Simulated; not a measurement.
## YAu (Pm-3m): phonons and vibrational spectra

Wanted: phonon frequencies of YAu (Pm-3m) and what follows from them.

Program: an electronic-structure code. Level of theory: DFT PBEsol, scalar-relativistic, plane waves, PAW; PAW set soft_1. Results are calculated unless marked as measured.

**1. The starting structure**

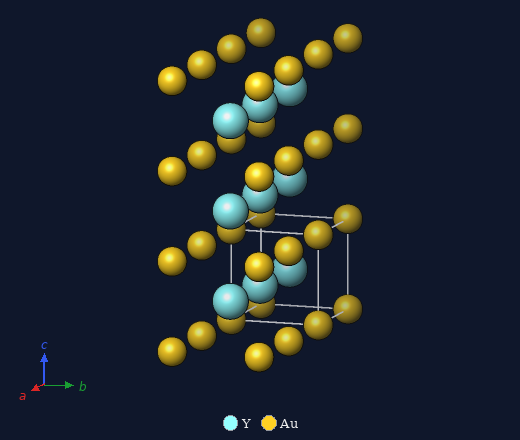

The starting structure, seen slightly off an axis (yttrium teal, gold yellow). 3×1×3 cells are drawn. Some periodic images of atoms are drawn too.

**2. Relaxation**

Harmonic phonons are second derivatives at a point where the forces vanish, and they are wanted at zero stress, so atoms and cell are relaxed first.

Contents of input.yaml:

```yaml
crystal:
  lattice:
    - [3.559, 0.0, 0.0]
    - [0.0, 3.559, 0.0]
    - [0.0, 0.0, 3.559]
  atoms:
    - { symbol: "Y", position: [0.5, 0.5, 0.5] }
    - { symbol: Au, position: [0.0, 0.0, 0.0] }
kpoints:
  mp_grid: { grid: [12, 12, 12] }
hamiltonian:
  xc: pbesol
  pseudopotentials: { kind: paw, paw: { folder: soft_1 }, xc_functional: pbe }
scf:
  occupations: { method: gaussian, width: 0.1 }
output:
  forces: true
  stress: true
  eigenvalues: true
  write_density: true
  write_potential: true
  elf: true
  volumetric_format: npy
relax:
  adjacent_minimum: "off"
  f_tol: 0.005
  max_steps: 80
  cell: { stress_tol: 0.05 }
```

The run is started by

```
> dft run input.yaml --threads 4 --pin off --max-ram 10240MiB --backend cpu --events-out ev --progress --plain --runs-dir out
```

Numbers of over 12 decimals in the logs are rounded to 6 here.

What it wrote:

```text
Engine: dft, x86_64-unknown-linux-gnu
Pseudopotentials: kind: paw
Pseudopotential: Y, paw, valence charge 11, recommended cutoff 420 eV (normal), soft_1/Y.paw
Pseudopotential: Au, paw, valence charge 19, recommended cutoff 420 eV (normal), soft_1/Au.paw
Functional definition: PBEsol
  exchange = pbesol_x
  correlation = pbesol_c
Crystal: 2 atoms, lattice volume = 45.080 Å³
Basis set: ecut = 420 eV, 895 PW (Γ), exchange–correlation on 48×48×48 points (8 copies of the dense FFT grid, shifted against one another)
Bands: 19, of which v1, the nominal top of the filled ones, is band 15 counted from 1 (14 counted from 0)
Symmetry: 48 space group operations
Space group: Pm-3m (ITA 221), of the structure as read, at distance tolerance 3.6e-5 Å
k-points: 84 of 1728
Non-local potential: Y, projectors of the file, l = 0: 3, l = 1: 2, l = 2: 2, l = 3: 1
Non-local potential: Au, projectors of the file, l = 0: 3, l = 1: 2, l = 2: 2, l = 3: 1
PAW form: soft (Blöchl's): semilocal exchange-correlation on the pseudo side does not see the compensation charge
PAW frozen core: Y, regenerated for the run's functional, and the local potential with it (the file was generated under x = pbe(κ = 0.804, μ = 0.219515), c = pbe(β = 0.066725))
PAW frozen core: Au, regenerated for the run's functional, and the local potential with it (the file was generated under x = pbe(κ = 0.804, μ = 0.219515), c = pbe(β = 0.066725))
PAW one-centre angular grid: Y, 590 points (default); XC on 64 Gauss nodes
PAW one-centre angular grid: Au, 590 points (default); XC on 64 Gauss nodes
Initial density: superposition of atomic densities (chi_scale 0.1, normalization cell, long waves kept (reshape's long-wave potential 0.00 eV rms))
Initial wavefunctions: pseudopotential atomic-orbital guess
Functional: x = pbesol(κ = 0.804, μ = 0.123457), c = pbesol(β = 0.046)
SCF iter   1: F=—  HF=-16813.414222 eV  |F-HF|=—  |Δ(HF+E_count)|=         —  Δρ=2.68e-1  dr2=6.27e1  ethr=3.10e-3  ⟨swp⟩=4.2  Hψ=6360  notcnv=0
preconditioner: auto → Kerker (q_TF=auto, 2.549 Å⁻¹)  [metal: Δε(μ)=0.023 eV  Ē_g=4.086 eV  σ=0.100 eV  W_gap=0.13  n_scr=18 (ndim 8)  ℏωp=20.7 eV  f_vac=0.000  D(μ)=3.68/eV (n_scr^D=32)]
SCF iter   2: F=—  HF=-16808.883733 eV  |F-HF|=—  |Δ(HF+E_count)|=    4.53e0  Δρ=1.50e-1  dr2=2.08e1  ethr=3.10e-3  ⟨swp⟩=2.2  Hψ=3789  notcnv=0  defer=5
SCF iter   3: F=—  HF=-16806.263947 eV  |F-HF|=—  |Δ(HF+E_count)|=    2.62e0  Δρ=4.79e-2  dr2=2.57e0  ethr=3.10e-3  ⟨swp⟩=2.9  Hψ=3186  notcnv=0  defer=6
SCF iter   4: F=—  HF=-16805.689537 eV  |F-HF|=—  |Δ(HF+E_count)|=   5.74e-1  Δρ=8.27e-3  dr2=3.12e-2  ethr=3.10e-3  ⟨swp⟩=2.7  Hψ=2978  notcnv=0  defer=9
SCF iter   5: F=—  HF=-16805.687307 eV  |F-HF|=—  |Δ(HF+E_count)|=   2.23e-3  Δρ=2.89e-3  dr2=9.36e-3  ethr=1.04e-4  ⟨swp⟩=1.4  Hψ=2262  notcnv=0  defer=8
SCF iter   6: F=—  HF=-16805.684437 eV  |F-HF|=—  |Δ(HF+E_count)|=   2.87e-3  Δρ=5.17e-4  dr2=1.19e-4  ethr=3.12e-5  ⟨swp⟩=2.0  Hψ=2354  notcnv=0  defer=8
SCF iter   7: F=—  HF=-16805.684436 eV  |F-HF|=—  |Δ(HF+E_count)|=   1.08e-6  Δρ=1.02e-4  dr2=5.80e-6  ethr=3.97e-7  ⟨swp⟩=2.0  Hψ=2185  notcnv=0  defer=8
SCF iter   8: F=—  HF=-16805.684422 eV  |F-HF|=—  |Δ(HF+E_count)|=   1.45e-5  Δρ=1.42e-5  dr2=1.03e-7  ethr=1.93e-8  ⟨swp⟩=2.0  Hψ=2062  notcnv=0  defer=8
SCF iter   9: F=-16805.684422 eV  HF=-16805.684422 eV  |F-HF|=2.60e-8  |Δ(HF+E_count)|=   1.26e-9  Δρ=5.46e-6  dr2=3.01e-8  ethr=3.33e-10  ⟨swp⟩=9.8  Hψ=10757  notcnv=0
SCF 1 converged in 9 iterations: F = -16805.684422 eV  dr2 = 3.01e-8
  greatest PAW one-centre occupation: 1.000 electrons in one spin orbital (limit 2), on the Au atom at site 1 (counted from 0), in its partial waves of l = 0
relax step   1: F+E_penalty+E_count = -16805.68442167 eV  Δ(F+E_penalty+E_count) = +0.000e0 eV  max|allowed force component| = 5.884e-30 eV/Å  Δτ_max = 0.0000 Å  P = -0.779 GPa  Ω = 45.080 Å³  (9 SCF iters, dr2 threshold 1.00e-7 eV, accepted)
Crystal: 2 atoms, lattice volume = 44.300 Å³
Basis set: ecut = 420 eV, 847 PW (Γ), exchange–correlation on 48×48×48 points (8 copies of the dense FFT grid, shifted against one another)
Initial density: handed on by an earlier stage of this run
Initial wavefunctions: those handed on with the density
iter 1 solved again at ethr=3.24e-5 eV; its pass at ethr=3.10e-3 eV (dr2=9.71e-3 eV) is discarded
SCF iter   1: F=—  HF=-16805.686628 eV  |F-HF|=—  |Δ(HF+E_count)|=         —  Δρ=3.21e-3  dr2=9.55e-3  ethr=3.24e-5  ⟨swp⟩=1.0  Hψ=8449  notcnv=0
preconditioner: auto → Kerker (q_TF=auto, 2.557 Å⁻¹)  [metal: Δε(μ)=0.025 eV  Ē_g=12.080 eV  σ=0.100 eV  W_gap=0.14  n_scr=18 (ndim 8)  ℏωp=24.9 eV  f_vac=0.000  D(μ)=0.64/eV (n_scr^D=0)]
SCF iter   2: F=—  HF=-16805.684576 eV  |F-HF|=—  |Δ(HF+E_count)|=   2.05e-3  Δρ=1.14e-3  dr2=1.08e-3  ethr=3.18e-5  ⟨swp⟩=2.2  Hψ=2056  notcnv=0
SCF iter   3: F=—  HF=-16805.684300 eV  |F-HF|=—  |Δ(HF+E_count)|=   2.76e-4  Δρ=4.96e-4  dr2=1.31e-4  ethr=3.62e-6  ⟨swp⟩=2.0  Hψ=2074  notcnv=0
SCF iter   4: F=—  HF=-16805.684249 eV  |F-HF|=—  |Δ(HF+E_count)|=   5.07e-5  Δρ=6.70e-5  dr2=1.80e-6  ethr=4.38e-7  ⟨swp⟩=2.4  Hψ=2482  notcnv=0
SCF iter   5: F=-16805.684249 eV  HF=-16805.684249 eV  |F-HF|=8.92e-8  |Δ(HF+E_count)|=   2.80e-7  Δρ=1.56e-5  dr2=1.38e-7  ethr=6.67e-10  ⟨swp⟩=9.2  Hψ=10970  notcnv=0
SCF 2 converged in 5 iterations: F = -16805.684249 eV  dr2 = 1.38e-7
relax step   2: F+E_penalty+E_count = -16805.68424858 eV  Δ(F+E_penalty+E_count) = +1.731e-4 eV  max|allowed force component| = 5.259e-31 eV/Å  Δτ_max = 0.0000 Å  P = +0.920 GPa  Ω = 44.300 Å³  energy of the carried Pulay correction = +1.052e-4 eV  (5 SCF iters, dr2 threshold 2.00e-7 eV, rejected (line search))
Crystal: 2 atoms, lattice volume = 44.719 Å³
iter 1 solved again at ethr=7.01e-6 eV; its pass at ethr=3.10e-3 eV (dr2=2.10e-3 eV) is discarded
SCF iter   1: F=—  HF=-16805.686073 eV  |F-HF|=—  |Δ(HF+E_count)|=         —  Δρ=1.71e-3  dr2=2.73e-3  ethr=7.01e-6  ⟨swp⟩=2.5  Hψ=8213  notcnv=0
preconditioner: auto → Kerker (q_TF=auto, 2.553 Å⁻¹)  [metal: Δε(μ)=0.029 eV  Ē_g=12.104 eV  σ=0.100 eV  W_gap=0.16  n_scr=18 (ndim 8)  ℏωp=24.8 eV  f_vac=0.000  D(μ)=0.58/eV (n_scr^D=0)]
SCF iter   2: F=—  HF=-16805.685488 eV  |F-HF|=—  |Δ(HF+E_count)|=   5.84e-4  Δρ=6.24e-4  dr2=3.24e-4  ethr=7.01e-6  ⟨swp⟩=2.0  Hψ=2109  notcnv=0
SCF iter   3: F=—  HF=-16805.685404 eV  |F-HF|=—  |Δ(HF+E_count)|=   8.41e-5  Δρ=2.62e-4  dr2=3.94e-5  ethr=1.08e-6  ⟨swp⟩=2.0  Hψ=2032  notcnv=0
SCF iter   4: F=—  HF=-16805.685380 eV  |F-HF|=—  |Δ(HF+E_count)|=   2.39e-5  Δρ=4.22e-5  dr2=7.07e-7  ethr=1.31e-7  ⟨swp⟩=2.2  Hψ=2338  notcnv=0
SCF iter   5: F=—  HF=-16805.685368 eV  |F-HF|=—  |Δ(HF+E_count)|=   1.24e-5  Δρ=1.25e-5  dr2=8.84e-8  ethr=2.36e-9  ⟨swp⟩=2.0  Hψ=2701  notcnv=0
SCF iter   6: F=—  HF=-16805.685368 eV  |F-HF|=—  |Δ(HF+E_count)|=   1.45e-8  Δρ=1.78e-6  dr2=1.58e-9  ethr=2.95e-10  ⟨swp⟩=2.0  Hψ=2180  notcnv=0
SCF iter   7: F=—  HF=-16805.685368 eV  |F-HF|=—  |Δ(HF+E_count)|=  2.29e-10  Δρ=2.72e-7  dr2=2.41e-11  ethr=5.27e-12  ⟨swp⟩=2.0  Hψ=2230  notcnv=0
SCF iter   8: F=-16805.685368 eV  HF=-16805.685368 eV  |F-HF|=0.00e0  |Δ(HF+E_count)|=  3.64e-12  Δρ=3.04e-8  dr2=2.16e-13  ethr=1.00e-12  ⟨swp⟩=5.0  Hψ=6258  notcnv=0
SCF 3 converged in 8 iterations: F = -16805.685368 eV  dr2 = 2.16e-13
relax step   3: F+E_penalty+E_count = -16805.68536808 eV  Δ(F+E_penalty+E_count) = -9.464e-4 eV  max|allowed force component| = 1.512e-30 eV/Å  Δτ_max = 0.0000 Å  P = -0.012 GPa  Ω = 44.719 Å³  energy of the carried Pulay correction = +4.847e-5 eV  (8 SCF iters, accepted)
Initial wavefunctions: pseudopotential atomic-orbital guess (no wavefunctions were taken with the density)
iter 1 solved again at ethr=6.12e-9 eV; its pass at ethr=3.10e-3 eV (dr2=1.84e-6 eV) is discarded
SCF iter   1: F=—  HF=-16805.685327 eV  |F-HF|=—  |Δ(HF+E_count)|=         —  Δρ=1.17e-5  dr2=1.02e-8  ethr=6.12e-9  ⟨swp⟩=4.1  Hψ=11644  notcnv=0
preconditioner: auto → Kerker (q_TF=auto, 2.553 Å⁻¹)  [metal: Δε(μ)=0.008 eV  Ē_g=12.083 eV  σ=0.100 eV  W_gap=0.04  n_scr=18 (ndim 8)  ℏωp=24.8 eV  f_vac=0.000  D(μ)=0.60/eV (n_scr^D=0)]
SCF iter   2: F=—  HF=-16805.685316 eV  |F-HF|=—  |Δ(HF+E_count)|=   1.12e-5  Δρ=6.06e-6  dr2=2.67e-9  ethr=3.39e-11  ⟨swp⟩=2.0  Hψ=2829  notcnv=0
SCF iter   3: F=—  HF=-16805.685316 eV  |F-HF|=—  |Δ(HF+E_count)|=   2.08e-9  Δρ=8.74e-7  dr2=5.76e-11  ethr=8.88e-12  ⟨swp⟩=2.3  Hψ=2722  notcnv=0
SCF iter   4: F=-16805.685316 eV  HF=-16805.685316 eV  |F-HF|=3.64e-12  |Δ(HF+E_count)|=  6.18e-11  Δρ=9.79e-8  dr2=1.60e-12  ethr=1.00e-12  ⟨swp⟩=5.6  Hψ=6932  notcnv=0
SCF 4 converged in 4 iterations: F = -16805.685316 eV  dr2 = 1.60e-12
relax step   4: F+E_penalty+E_count = -16805.68531565 eV  Δ(F+E_penalty+E_count) = +5.243e-5 eV  max|allowed force component| = 2.367e-30 eV/Å  Δτ_max = 0.0000 Å  P = -0.012 GPa  Ω = 44.719 Å³  stress off target by 1.19e-2 GPa  SCF on the basis re-selected at this cell (its energy is not comparable with the rows above)  (4 SCF iters)
basis re-selected at this cell: Δ(F+E_penalty+E_count) = +5.243e-5 eV, ΔP = +0.000 GPa vs the last step (what re-selecting the basis moved, of the pressure what is left beyond the Pulay correction that the steps carried, after the strain that the cell walked since its last selection, with what the two solves' SCF thresholds leave and, on support functions, any second-order correction that the steps lacked; it is no m [...]
SCF converged after 4 iterations
Free energy (F): -16805.685316 eV
Harris-Foulkes:  -16805.685316 eV  (|F-HF|=3.64e-12)
Internal energy: -16805.682331 eV  (E = F + TS)
E sigma→0 (E₀):  -16805.683823 eV
Entropy (-TS):   -0.002984 eV (-1.492 meV/atom)
Fermi energy:    15.200771 eV
--- Per-component energies (eV) ---
  E_band       = -385.194789
  E_kinetic    = 894.234782
  E_local      = -2752.688344  (includes V_loc(G=0)·N_el)
  E_nonlocal   = 126.348544
  E_hartree    = 1125.530807
  E_xc         = -392.966553
  E_vxc        = -468.091253  (∫ρ·V_xc dr)
  E_paw        = -12352.636630  (= ΣΔE_a)
  E_vpaw       = -436.061675  (= ΣTr[D̂ρ^β])
  E_aug_tail   = 0.001595  (compensation charges beyond the density's cutoff)
  E_ewald      = -3453.964833
  E_core_change = 0.458300  (= ΣΔE_core)
  E_smearing   = -0.002984  (= −TS)
  E_closure    = 0.000000  (closes the sum)
  Σ components = -16805.685316   (vs F -16805.685316, Δ=0.00e0)
--- Forces (eV/Å), atoms counted from 1 ---
  atom   1  Y      0.00000000     0.00000000     0.00000000
  atom   2  Au    -0.00000000     0.00000000     0.00000000
  max |Σ_I F_I| component: 5.39e-30 eV/Å
--- Stress (GPa, compression-positive) ---
       -0.011928      -0.000000      -0.000000
       -0.000000      -0.011928      -0.000000
       -0.000000      -0.000000      -0.011928
  P = ⅓ Tr σ = -0.0119 GPa (-0.119 kbar)
--- Band table (eV; the first three rows and the last of 84) ---
  k-point 0: bands = [... 11 lower, 10.7150, 10.7150, 10.7150, 16.0844, 16.0844, 19.7158, 19.7158, 19.7158]
  k-point 1: bands = [... 11 lower, 10.7029, 10.7029, 10.7258, 16.0235, 16.0870, 19.1055, 19.1055, 19.6781]
  k-point 2: bands = [... 11 lower, 10.6708, 10.6708, 10.7555, 15.8555, 15.9697, 18.2611, 18.2611, 19.5756]
  k-point 83: bands = [... 11 lower, 11.4621, 11.4621, 13.3610, 13.3610, 13.3610, 15.1570, 20.7084, 20.7084]
--- Relaxed structure (3 steps of the walk, 2 accepted, 1 SCFs on fresh bases) ---
  F+E_penalty+E_count = -16805.68531565 eV   max|allowed force component| = 2.367e-30 eV/Å   (the final SCF, on the basis selected at the relaxed cell)
  cell:  # Å, volume = 44.7190 Å³
    - [3.549475, 0, 0]
    - [0, 3.549475, 0.0]
    - [0, 0.0, 3.549475]
  atoms:
    - { symbol: Y, position: [0.5, 0.5, 0.5] }
    - { symbol: Au, position: [0, 0, 0] }
```

Run time: 4.7 s. Hardware: 4 threads of Intel Xeon Platinum 8259CL at 2.50GHz (Skylake/Cascade Lake), shared host; peak memory 0.47 GiB.

The steps of the relaxation:

```csv
step,energy less that of the first step (eV),largest force component (eV/Å),pressure (GPa),volume (Å³)
1,0.0000,0.0000,-0.78,45.08
2,0.0002,0.0000,0.92,44.30
3,-0.0009,0.0000,-0.01,44.72
4*,-0.0009,0.0000,-0.01,44.72
```

Relaxation steps marked * repeat the geometry before them on a plane-wave basis chosen anew for their cell, so energy and pressure can jump there. Relaxation step 2 was tried and not accepted.

The run keeps the 48 symmetry operations that it works with, so distortions that break them were not tested.

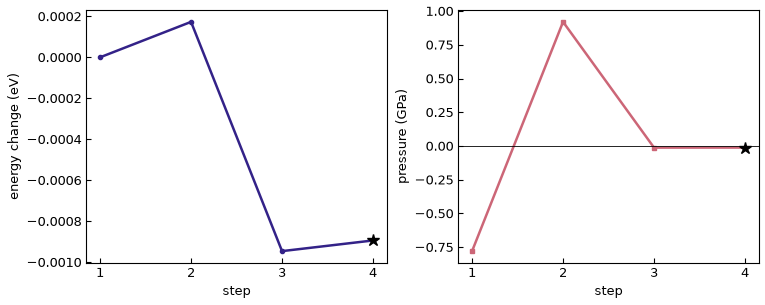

Energy and pressure along the relaxation. Stars mark steps on a basis chosen anew.

```csv
"conventional cell, symmetrised",before,after,change
a (Å),3.559,3.549,-0.3 %
b (Å),3.559,3.549,-0.3 %
c (Å),3.559,3.549,-0.3 %
volume (Å³/atom),22.54,22.36,-0.8 %
```

The relaxed structure:

```
Y Au
1.0
     3.54948    0.00000    0.00000
     0.00000    3.54948    0.00000
     0.00000    0.00000    3.54948
Y Au
1 1
Direct
  0.50000 0.50000 0.50000
  0.00000 0.00000 0.00000
```

This step gave:

- pressure: -0.01193 GPa
- volume per atom: 22.36 Å³
- gap on the k-mesh: 0 eV

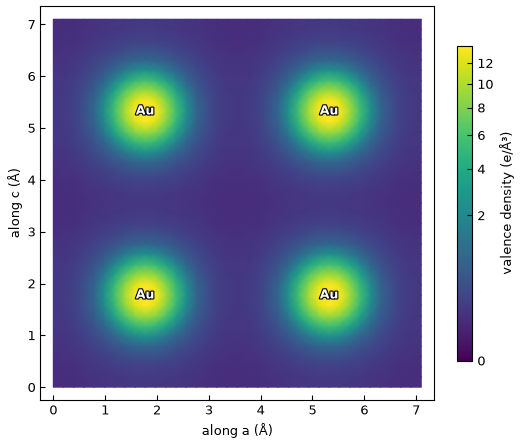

Valence density in the ac plane at fractional y = 0.000, with atoms of Au within 0.2 Å of it. It is the smooth field of the valence electrons, not physical close to the nuclei. The map starts off the cell's origin, so that atoms lie inside it. The colour scale is stretched toward low values.

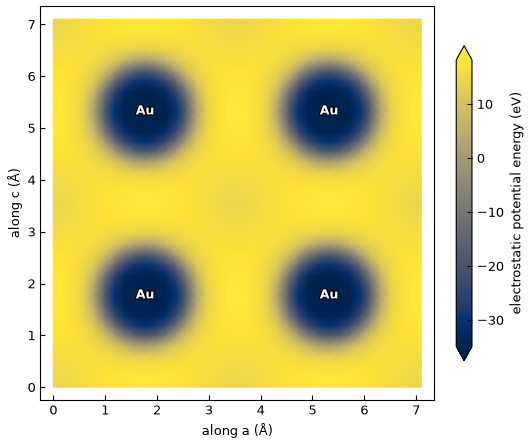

Electrostatic potential energy in the ac plane at fractional y = 0.000, with atoms of Au within 0.2 Å of it. With pseudopotentials it is smooth inside the atoms' cores, unlike the true potential. The map starts off the cell's origin, so that atoms lie inside it.

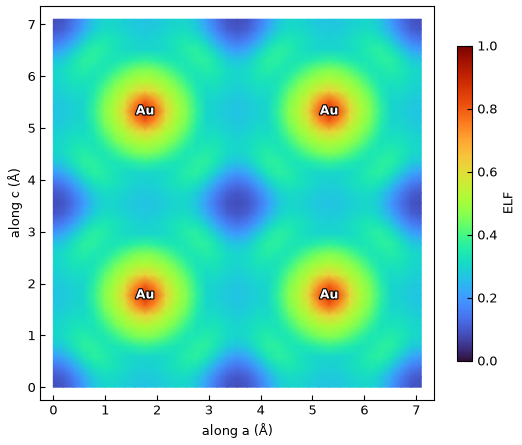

ELF in the ac plane at fractional y = 0.000, with atoms of Au within 0.2 Å of it. It is the smooth field of the valence electrons, not physical close to the nuclei. The map starts off the cell's origin, so that atoms lie inside it.

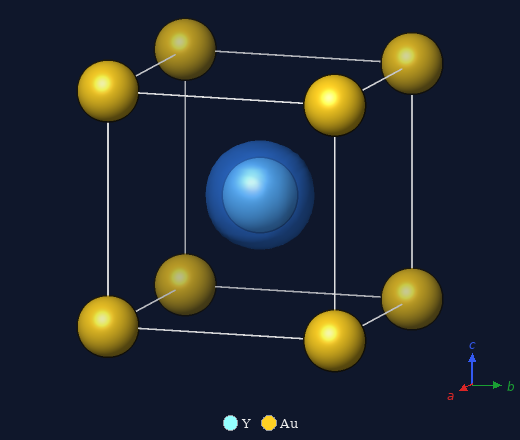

Surface of ELF = 0.79.

In this step the volume went from 22.54 to 22.36 Å³/atom.

**3. Tight relaxation**

Phonons need a cell at rest on their own settings, so the relaxation is repeated with tight tolerances on forces and stress, using the mesh and the filling of the phonon run that follows.

input.yaml, the sections that differ from step 2:

```yaml
crystal:
  lattice:
    - [3.5494750015, 0.0, 0.0]
    - [0.0, 3.5494750015, 0.0]
    - [0.0, 0.0, 3.5494750015]
  atoms:
    - { symbol: "Y", position: [0.5, 0.5, 0.5] }
    - { symbol: Au, position: [0.0, 0.0, 0.0] }
scf:
  occupations: { method: methfessel_paxton, width: 0.2 }
output:
  forces: true
  stress: true
  eigenvalues: true
relax:
  adjacent_minimum: "off"
  f_tol: 0.001
  max_steps: 60
  cell: { stress_tol: 0.01 }
# kpoints, hamiltonian: as in step 2
```

What it wrote:

```text
[...]
Crystal: 2 atoms, lattice volume = 44.719 Å³
Basis set: ecut = 420 eV, 895 PW (Γ), exchange–correlation on 48×48×48 points (8 copies of the dense FFT grid, shifted against one another)
Bands: 19, of which v1, the nominal top of the filled ones, is band 15 counted from 1 (14 counted from 0)
Symmetry: 48 space group operations
[...]
k-points: 84 of 1728
[...]
k-point 83: bands = [... 11 lower, 11.4681, 11.4681, 13.3658, 13.3658, 13.3658, 15.1643, 20.7153, 20.7153]
--- Relaxed structure (3 steps of the walk, 2 accepted, 1 SCFs on fresh bases) ---
[...]
cell:  # Å, volume = 44.7043 Å³
    - [3.549085, 0.0, 0]
    - [0.0, 3.549085, 0.0]
    - [0, 0.0, 3.549085]
  atoms:
    - { symbol: Y, position: [0.5, 0.5, 0.5] }
    - { symbol: Au, position: [0, 0, 0] }
[key lines of the parts left out:]
SCF converged after 4 iterations
Free energy (F): -16805.681205 eV
Fermi energy:    15.204296 eV
P = ⅓ Tr σ = 0.0001 GPa (0.001 kbar)
```

Elapsed: 4.4 s, on 4 threads; peak memory 0.47 GiB; 15 s of CPU time.

Little changed from the start: no atom moved by 0.005 Å and no cell edge by 0.1 %.

This step gave:

```yaml
pressure: 1.24e-4 GPa
volume_per_atom: 22.35 Å³
```

The forces vanish by symmetry and the pressure is 0.000 GPa, within the tolerances set. The cell now holds 22.35 Å³/atom.

(Continued in part 2 of 2.)

[Logs are printed without paths, hosts, clocks, repeated set-up lines and the standing remarks that a program may print on its own settings, such as how far it seeks lower states.]

[Hosts, paths, dates, database ids (printed as entryN), source tags and the programs' standing remarks are cut or masked in the printed files.]
